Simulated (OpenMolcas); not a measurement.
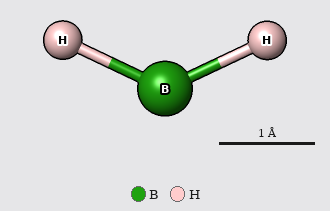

Figure 1. The structure as given in the input (ball-and-stick view, seen on its broad side).

## Magnetism calculation of BH$_{2}$ (part 1 of 4)

The run: magnetism calculation of BH$_{2}$, multiplicity 2, SMILES [BH2]. Method and program: CASPT2/ANO-R1, sfX2C (OpenMolcas 26.06).

The geometry comes from this level: PBE0-D4/def2-TZVP.

## The input
```
* BH2 CASPT2

&gateway
 basisset
 B.ANO-R1....
 B1 0.265070 -0.167660 0.129730 angstrom
 End of Basis
 basisset
 H.ANO-R1....
 H2 0.292070 1.014920 0.270850 angstrom
 H3 -0.557150 -0.847260 -0.400590 angstrom
 End of Basis
 ricd
 finite
 rx2c
 amfi
 angmom=0.0 0.0 0.0

&seward

&rasscf
 fileorb=$CurrDir/step2.RasOrb
 spin=2
 nactel=1 0 0
 inactive=3
 ras2=2
 ciroot=2 2 1
 orblisting=Few

&caspt2
 multistate=all
 ipea=0
>>> COPY $Project.JobMix JOB001

&rassi
 nrofjobiphs=1 all
 spinorbit
 ejob
 mees
 eprg=1.0
 properties=3
 'ANGMOM' 1
 'ANGMOM' 2
 'ANGMOM' 3

&single_aniso
 mltp=1
 2
 tint=0 300 4
```

Hardware: 1 thread of Intel Xeon (Granite Rapids), 64 GiB of memory available, shared host.

Launch command:
```bash
export MOLCAS_MEM=1860
pymolcas step15.input > step15.log
```

## Log
```
--- Start Module: gateway ---

                                              &GATEWAY

                       available to each process: 1.9 GB of memory, 1 thread

++    Symmetry information:
      ---------------------

                    Character Table for C1

                             E
                    a        1  x, y, xy, Rz, z, xz, Ry, yz, Rx, I
--

++    Basis set information:
      ----------------------

      Basis set label: B.ANO-R...3S2P1D.

      Electronic valence basis set:
      ------------------
      Associated Effective Charge   5.000000 au
      Associated Actual Charge      5.000000 au
      Nuclear Model: Finite nucleus - Gaussian distribution
        Gaussian exponent, Xi/bohr**(-2):  7.11787E+08

      Shell  nPrim  nBasis  Cartesian Spherical Contaminant
         s      12       3        X
         p       7       2        X
         d       3       1                 X

      Basis set label: H.ANO-R...2S1P.

      Electronic valence basis set:
      ------------------
      Associated Effective Charge   1.000000 au
      Associated Actual Charge      1.000000 au
      Nuclear Model: Finite nucleus - Gaussian distribution
        Gaussian exponent, Xi/bohr**(-2):  2.12482E+09

      Shell  nPrim  nBasis  Cartesian Spherical Contaminant
         s       7       2        X
         p       4       1        X
--

++    Molecular structure info:
      -------------------------

                    ************************************************
                    **** Cartesian Coordinates / bohr, angstrom ****
                    ************************************************

     Center  Label                x              y              z                     x              y              z
        1      B1               0.500910      -0.316831       0.245154              0.265070      -0.167660       0.129730
        2      H2               0.551932       1.917921       0.511832              0.292070       1.014920       0.270850
        3      H3              -1.052861      -1.601089      -0.757005             -0.557150      -0.847260      -0.400590

                    ***************************************
                    *    InterNuclear Distances / bohr    *
                    ***************************************

               1 B1            2 H2            3 H3
    1 B1       0.000000
    2 H2       2.251186        0.000000
    3 H3       2.251188        4.070472        0.000000

                    *******************************************
                    *    InterNuclear Distances / angstrom    *
                    *******************************************

               1 B1            2 H2            3 H3
    1 B1       0.000000
    2 H2       1.191276        0.000000
    3 H3       1.191277        2.154001        0.000000

                    **************************************
                    *    Valence Bond Angles / degree    *
                    **************************************
                          Atom centers                 Phi
                      2 H2       1 B1       3 H3       129.40
--

            Nuclear Potential Energy              4.68777321 au

--- Stop Module: gateway /rc=_RC_ALL_IS_WELL_ ---

--- Start Module: seward ---

                                              &SEWARD

                       available to each process: 1.9 GB of memory, 1 thread

               SEWARD will generate:
                  Multipole Moment integrals up to order  2
                  Kinetic Energy integrals
                  Nuclear Attraction integrals (finite nuclei - Gaussian type)
                  One-Electron Hamiltonian integrals
                  Velocity integrals
                  Relativistic X2C integrals
                  Orbital angular momentum around (  0.0000   0.0000   0.0000 )
                  Velocity quadrupole around (  0.3846  -0.2433   0.1882 )
                  Atomic mean-field integrals
                  RI decomposed two-electron repulsion integrals stored Cholesky style
                   - acCD auxiliary basis
                   - CD Threshold:   1.00E-04

                   Integrals are discarded if absolute value <: 1.00E-14
                   Integral cutoff threshold is set to       <: 1.00E-16

            Nuclear Potential Energy              4.68777321 au

      Basis set specifications :
      Symmetry species         a
      Basis functions           24

--- Stop Module: seward /rc=_RC_ALL_IS_WELL_ ---

--- Start Module: rasscf ---

                                              &RASSCF

                       available to each process: 1.9 GB of memory, 1 thread

      Header of the ONEINT file:
      --------------------------

      OrdInt status: non-squared

      Cartesian coordinates in angstrom:
      -----------------------------------------------------
      No.  Label        X            Y            Z
      -----------------------------------------------------
       1   B1         0.26507000  -0.16766000   0.12973000
       2   H2         0.29207000   1.01492000   0.27085000
       3   H3        -0.55715000  -0.84726000  -0.40059000
      -----------------------------------------------------
      Nuclear repulsion energy =    4.68777321

++    Wave function specifications:
      -----------------------------

      Number of closed shell electrons           6
      Number of electrons in active shells       1
      Max number of holes in RAS1 space          0
      Max nr of electrons in RAS3 space          0
      Number of inactive orbitals                3
      Number of active orbitals                  2
      Number of secondary orbitals              19
      Spin quantum number                      0.5
      State symmetry                             1
--

++    Orbital specifications:
      -----------------------

      Symmetry species                           1
                                                 a
      Frozen orbitals                            0
      Inactive orbitals                          3
      Active orbitals                            2
      RAS1 orbitals                              0
      RAS2 orbitals                              2
      RAS3 orbitals                              0
      Secondary orbitals                        19
      Deleted orbitals                           0
      Number of basis functions                 24
--

++    CI expansion specifications:
      ----------------------------

      Number of CSFs                             2
      Number of determinants                     2
      Number of root(s) required                 2
      Root chosen for geometry opt.              2
      CI roots used                              1     2
      weights                                0.500 0.500
      highest root included in the CI            2
      max. size of the explicit Hamiltonian      2
--

++    Optimization specifications:
      ----------------------------

      RASSCF algorithm: LK RI/DF
      Maximum number of macro iterations       200
      Maximum number of SX iterations          100
      Threshold for RASSCF energy            1.000E-08
      Threshold for max MO rotation          1.000E-01
      Threshold for max BLB element          1.000E-04
      Level shift parameter                  5.000E-01
      Make Quasi-Newton update
--

      The MO-coefficients are taken from the file:
      step2.RasOrb
      Title: RASSCF average (pseudo-natural) orbitals

      Total molecular charge    0.00

      ************************************************************************************************************************
      *                                            Wave function control section                                             *
      ************************************************************************************************************************

                                         RASSCF iterations: Energy and convergence statistics
                                         ----------------------------------------------------

          iter iter root      energy       change     param      element    value   shift minimum  type update hh:mm:ss
 Nr of preliminary CI iterations:   1
        1   1    5    0   -25.73035030    0.00E+00   3.90E-02    2   4 1 -4.53E-02*  0.34   0.00    SX    NO    0:00:00
        2   1    5    0   -25.73464912   -4.30E-03*  1.87E-02    2   4 1 -2.27E-02*  0.34   0.00    SX    NO    0:00:00
        3   1    5    0   -25.73548479   -8.36E-04*  9.72E-03    2   4 1 -1.24E-02*  0.34   0.00    SX    NO    0:00:00
        4   1    4    0   -25.73573538   -2.51E-04*  5.24E-03    2   4 1 -7.05E-03*  0.33   0.00    SX    NO    0:00:00
        5   1    4    0   -25.73581902   -8.36E-05* -7.20E-03    2   4 1 -4.09E-03*  0.33   2.41    LS   YES    0:00:00
        6   1    4    0   -25.73586235   -4.33E-05* -5.83E-04    3   9 1  5.01E-04*  0.33   1.02    QN   YES    0:00:00
        7   1    3    0   -25.73586315   -8.02E-07* -3.63E-04    3   9 1  1.86E-04*  0.33   1.62    LS   YES    0:00:00
        8   1    3    0   -25.73586329   -1.39E-07* -1.60E-04    3  16 1  6.43E-05   0.33   1.00    QN   YES    0:00:00
        9   1    3    0   -25.73586333   -3.17E-08*  6.00E-05    3  16 1  2.28E-05   0.33   1.35    QN   YES    0:00:00
       10   1    2    0   -25.73586333   -3.48E-09   1.17E-05    3  17 1  4.81E-06   0.33   1.08    QN   YES    0:00:00
      Convergence after 10 iterations
       11   1    2    0   -25.73586333   -1.07E-10   1.17E-05    3  17 1  1.96E-06   0.33   1.08    QN   YES    0:00:00

      ************************************************************************************************************************
                                                      Wave function printout:
                       occupation of active orbitals, and spin coupling of open shells (u,d: Spin up or down)
      ************************************************************************************************************************

      Note: transformation to natural orbitals
      has been made, which may change the order of the CSFs.

      printout of CI-coefficients larger than  0.05 for root  1
      energy=     -25.761178
      conf/sym  11     Coeff  Weight
             1  u0   1.00000 1.00000

      printout of CI-coefficients larger than  0.05 for root  2
      energy=     -25.710548
      conf/sym  11     Coeff  Weight
             2  0u   1.00000 1.00000

      Natural orbitals and occupation numbers for root  1
      sym 1:   1.000000   0.000000

      Natural orbitals and occupation numbers for root  2
      sym 1:   0.000000   1.000000

      ************************************************************************************************************************
      *                                                    Final results                                                     *
      ************************************************************************************************************************

++    Final optimization conditions:
      ------------------------------

      Average CI energy                             -25.73586333
      RASSCF energy for state  2                    -25.71054837
      Super-CI energy                                -0.00000000
      RASSCF energy change                           -0.00000000
      Max change in MO coefficients              -1.712E-05
      Max non-diagonal density matrix element     1.173E-05
      Maximum BLB matrix element                  1.962E-06
      (orbital pair   3,  17 in symmetry   1)
      Norm of electronic gradient            4.577E-02
--

      Final state energy(ies):
      ------------------------

::    RASSCF root number  1 Total energy:    -25.76117829
::    RASSCF root number  2 Total energy:    -25.71054837

++    Molecular orbitals:
      -------------------

      Pseudonatural active orbitals and approximate occupation numbers

      Molecular orbitals for symmetry species 1: a

      Orbital                 1         2         3         4         5
      Energy            -7.6429   -0.6670   -0.5175   -0.0294    0.0099
      Occ. No.           2.0000    2.0000    2.0000    0.5000    0.5000

     1 B1     1s         0.9993   -0.0481   -0.0000    0.0174   -0.0000
     2 B1     2s        -0.0014    0.6210   -0.0000    0.4471   -0.0000
     3 B1     3s        -0.0020    0.0037   -0.0000    0.0450   -0.0000
     4 B1     2px        0.0011   -0.0924    0.2162    0.6721   -0.4735
     5 B1     3px       -0.0001    0.0153   -0.0259    0.0283   -0.0372
     6 B1     2py       -0.0007    0.0585    0.4740   -0.4251   -0.0907
     7 B1     3py        0.0001   -0.0097   -0.0567   -0.0179   -0.0071
     8 B1     2pz        0.0005   -0.0452    0.1709    0.3289    0.8503
     9 B1     3pz       -0.0000    0.0075   -0.0204    0.0139    0.0667
    10 B1     3d2-       0.0001    0.0237   -0.0255   -0.0316    0.0033
    11 B1     3d1-       0.0000    0.0202   -0.0094   -0.0223   -0.0091
    12 B1     3d0        0.0001   -0.0192   -0.0110    0.0097    0.0113
    13 B1     3d1+      -0.0001    0.0141   -0.0209   -0.0011    0.0097
    14 B1     3d2+      -0.0000   -0.0225   -0.0391    0.0239   -0.0083
    15 H2     1s         0.0023    0.2528    0.3510   -0.1211   -0.0000
    16 H2     2s        -0.0003   -0.1472   -0.1662    0.0608   -0.0000
    17 H2     2px       -0.0002   -0.0027    0.0046    0.0147   -0.0112
    18 H2     2py       -0.0008   -0.0176   -0.0092   -0.0068   -0.0021
    19 H2     2pz       -0.0002   -0.0034    0.0016    0.0075    0.0201
    20 H3     1s         0.0023    0.2528   -0.3510   -0.1211    0.0000
    21 H3     2s        -0.0003   -0.1472    0.1662    0.0608    0.0000
    22 H3     2px        0.0005    0.0109   -0.0090    0.0130   -0.0112
    23 H3     2py        0.0006    0.0123   -0.0006   -0.0107   -0.0021
    24 H3     2pz        0.0003    0.0074   -0.0051    0.0061    0.0201
--

      Von Neumann Entropy (Root   1) =  0.50000

      Mulliken population analysis for root number:  1
      -----------------------------------------------

++    Molecular charges:
      ------------------

      Mulliken charges per centre and basis function type
      ---------------------------------------------------

                B1      H2      H3
      1s       1.9988  0.7179  0.7179
      2s       1.2752  0.1561  0.1561
      2px      0.6868  0.0053  0.0092
      2pz      0.2258  0.0016  0.0032
      2py      0.9750  0.0131  0.0076
      3s       0.0002  0.0000  0.0000
      3px      0.0003  0.0000  0.0000
      3pz     -0.0002  0.0000  0.0000
      3py     -0.0035  0.0000  0.0000
      3d2+     0.0215  0.0000  0.0000
      3d1+     0.0067  0.0000  0.0000
      3d0      0.0057  0.0000  0.0000
      3d1-     0.0061  0.0000  0.0000
      3d2-     0.0137  0.0000  0.0000
      Total    5.2121  0.8940  0.8940

      N-E     -0.2121  0.1060  0.1060

      Total electronic charge=    7.000000

      Total            charge=   -0.000000
--

      Expectation values of various properties for root number:  1
      -----------------------------------------------------------

++    Molecular properties:
      ---------------------

      Charge (e):
                      =   -0.0000
      Dipole Moment (debye):
      Origin of the operator (angstrom)=    0.2035   -0.1287    0.0996
                   X= -6.0140E-01               Y=  3.8039E-01               Z= -2.9434E-01           Total=  7.7008E-01
      Quadrupole Moment (debye*angstrom):
      Origin of the operator (angstrom)=    0.2035   -0.1287    0.0996
                  XX= -8.5578E+00              XY=  4.9154E-01              XZ= -9.8153E-01              YY= -8.5094E+00
                  YZ=  8.0925E-02              ZZ= -7.2390E+00
      In traceless form (debye*angstrom)
                  XX= -6.8362E-01              XY=  7.3731E-01              XZ= -1.4723E+00              YY= -6.1093E-01
                  YZ=  1.2139E-01              ZZ=  1.2945E+00
--

      Mulliken spin population analysis for root number:  1
      ---------------------------------------------------

++    Molecular charges:
      ------------------

      Mulliken spin population per centre and basis function type
      ---------------------------------------------------

                B1      H2      H3
      1s      -0.0000  0.0038  0.0038
      2s       0.1411  0.0139  0.0139
      2px      0.4907  0.0042  0.0032
      2pz      0.1175  0.0011  0.0007
      2py      0.1963  0.0009  0.0022
      3s      -0.0004  0.0000  0.0000
      3px      0.0013  0.0000  0.0000
      3pz      0.0003  0.0000  0.0000
      3py      0.0005  0.0000  0.0000
      3d2+     0.0014  0.0000  0.0000
      3d1+     0.0000  0.0000  0.0000
      3d0      0.0005  0.0000  0.0000
      3d1-     0.0012  0.0000  0.0000
      3d2-     0.0020  0.0000  0.0000
      Total    0.9523  0.0238  0.0238

      Total electronic spin=    1.000000
--

      LoProp population analysis for root number:  1
      -----------------------------------------------

++    LoProp analysis:
      ----------------

++    Static properties:
      ------------------

      LoProp Charges per center

                   B1       H2       H3
      Nuclear      5.0000   1.0000   1.0000
      Electronic  -5.2813  -0.8593  -0.8593

      Total       -0.2813   0.1407   0.1407
--

      Natural Bond Order analysis for root number:  1
```

Cost: the OpenMolcas run behind this (3 atoms in its input) took 1.7 s of wall time on one thread of Intel Xeon 6975P-C (Granite Rapids). The machine was shared with other jobs.
